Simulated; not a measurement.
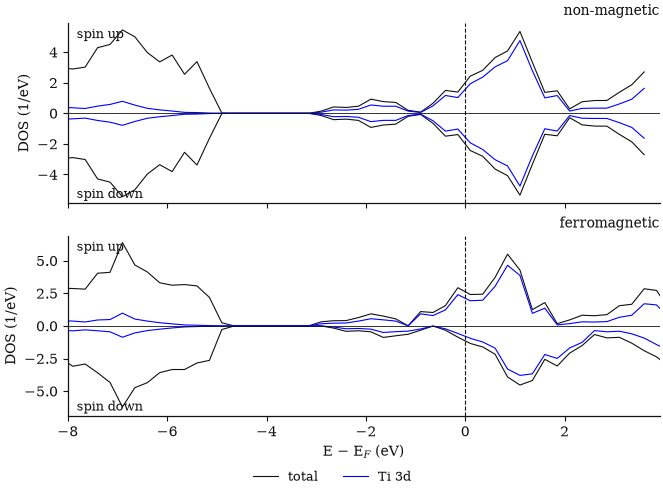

Spin-resolved densities of states of Li₂TiO₂, space group Immm, 10 atoms in the cell, a structure borrowed from another compound, in two magnetic states on the same cell (spin down negative; each from its own Fermi level; a run without spin polarisation is drawn as two equal halves). Level of theory: DFT with r2SCAN, PAW plane waves, spin-polarised, 5×4×4 k mesh, 500 eV cutoff, Fermi-Dirac smearing of 0.032 eV.

> How does the magnetic order change the electronic structure?

Non-magnetic: metal; ferromagnetic: net moment 1.3 μB, local moments 1.4 μB in all, metal.

> Which of these states is lowest in energy?

The two lowest lie within 4 meV an atom, the ferromagnetic one lower, which is too close to call at this level.

The structure was built from a prototype or by substitution, so it need not be a known phase. The atoms aren't at rest in this cell (largest force 0.8 eV/Å), so the relaxed material can differ.

Cost: of two timed runs behind this (inputs of 10 atoms), the shorter needed 43 s of wall time and the longer 64 s, on 2 threads (processor not recorded). The program was a development build.
